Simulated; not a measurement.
**C₅Si₃ (triplet): density, localisation and related maps**

```xyz
8

Si   -2.5097    0.5319    0.1550
Si    0.3603    2.5376    0.1911
Si    1.6312   -2.3294   -0.2626
C    -0.5975    0.8533    0.0962
C    -1.0832   -0.5530    0.0030
C     1.2551   -0.5134   -0.0977
C     0.0524   -1.3539   -0.1128
C     0.8914    0.8269    0.0278
```

Geometry: PBE-D4/def2-SVP.

Theory: UKS PBE0-D4/def2-TZVP.

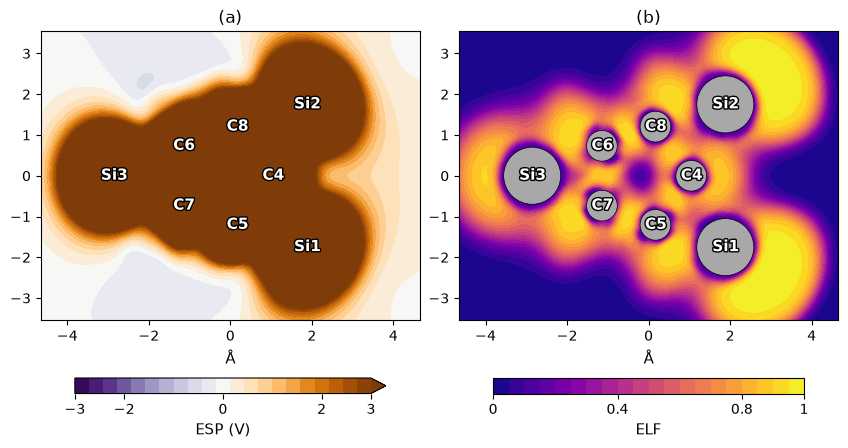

Figure 1. (a) electrostatic potential; (b) ELF on the molecular plane. Grey discs cover the atomic cores in the ELF map.

**What do the fields say about this system?**

- The section cuts through Si and C sites.
- C–C (1.39 Å): the ELF peaks at about 0.95 between the atoms: localised, covalent bonding.
- C–Si (1.80 Å): the ELF peaks at about 0.80 between the atoms: a covalent bond.
- C–C (1.47 Å): the ELF peaks at about 0.90 between the atoms, as expected for localised, covalent bonding.
- C–Si (1.86 Å): the ELF peaks at about 0.80 between the atoms; localised, covalent bonding.
- C–Si (1.94 Å): the ELF peaks at about 0.80 in the valence shell of C, 0.6 Å from its nucleus, and is about 0.60 at the midpoint.
- The ELF also peaks beside Si1, Si3 and Si2, away from the bonds: non-bonding electrons, paired or unpaired.
- In this plane, outside the dense part of the molecule, the potential is most negative (−0.5 V) near C6 and C7.

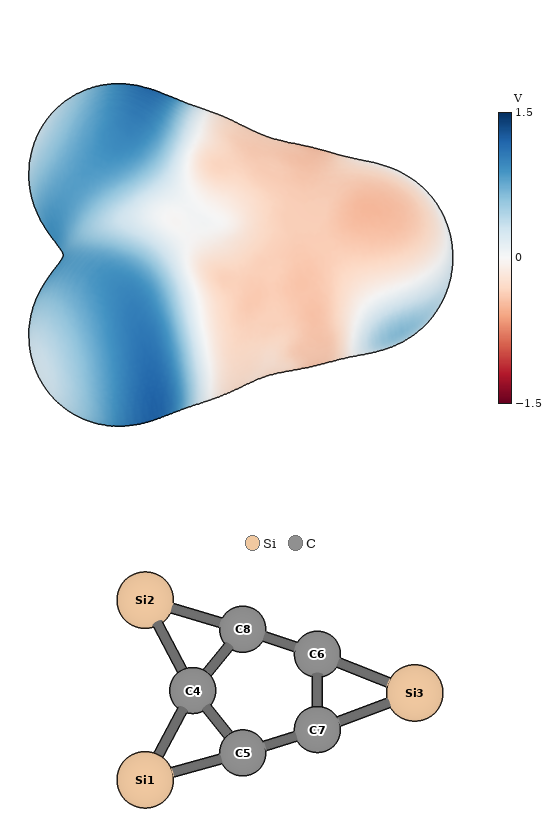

Figure 2. The electrostatic potential painted on the density surface at 0.002 e/bohr³, seen at a tilt; red is negative and blue positive. The bare structure is drawn below in the same view.

**Describe the electrostatic potential map.**

The most negative region (about −0.5 V, or −12 kcal/mol for a unit charge) lies over Si3, C6 and C7, the most positive (about +1.2 V, or +28 kcal/mol for a unit charge) over Si1 and Si2.

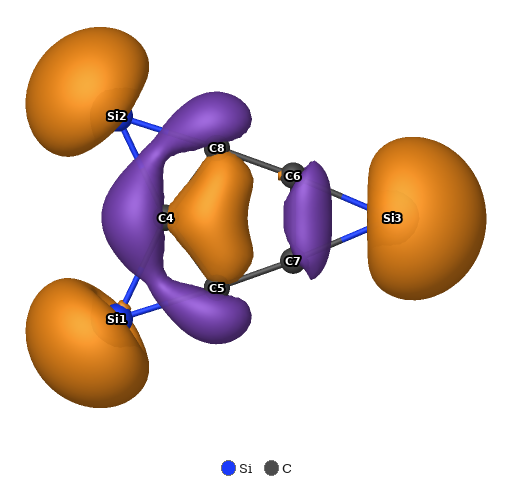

Figure 3. The HOMO−1 (β) at ±0.1 Å⁻³ᐟ² (orange and purple are the two phases), seen across its widest extent.

**Where does this orbital lie, and at what energy?**

By Hirshfeld shares it lies mainly on Si3 (about 30 %), Si1 (about 25 %), Si2 (about 25 %) and C4 (about 10 %); it is symmetric in the molecular plane (an in-plane orbital: σ, lone-pair or in-plane π type). Its energy is −7.69 eV.

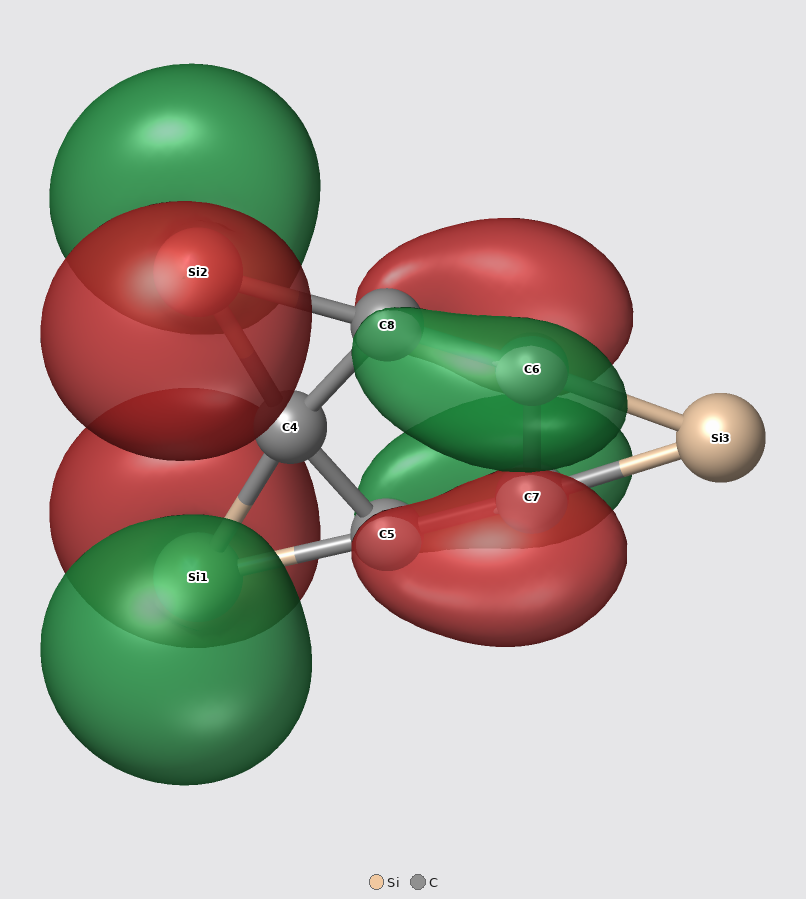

Figure 4. The LUMO (α) at ±0.08 Å⁻³ᐟ² (green and red are the two phases), seen at an oblique angle.

**What is the character of this orbital?**

It lies mainly on Si1 (about 35 %), Si2 (about 35 %), C7 (about 10 %) and C6 (about 10 %); it changes sign across the molecular plane (π type); π-antibonding (a node) across C6–C7. Its energy is −2.77 eV.

Run time: the PBE0-D4/def2-TZVP single point behind this (8 atoms in its input) took 21 s (wall time) on 4 threads of Arm Neoverse V1. Command: `dft run in.yaml --threads 4 --pin off --events-out ev --progress --plain --max-ram 8704MiB`. The host was shared with other jobs. The program was a development build.
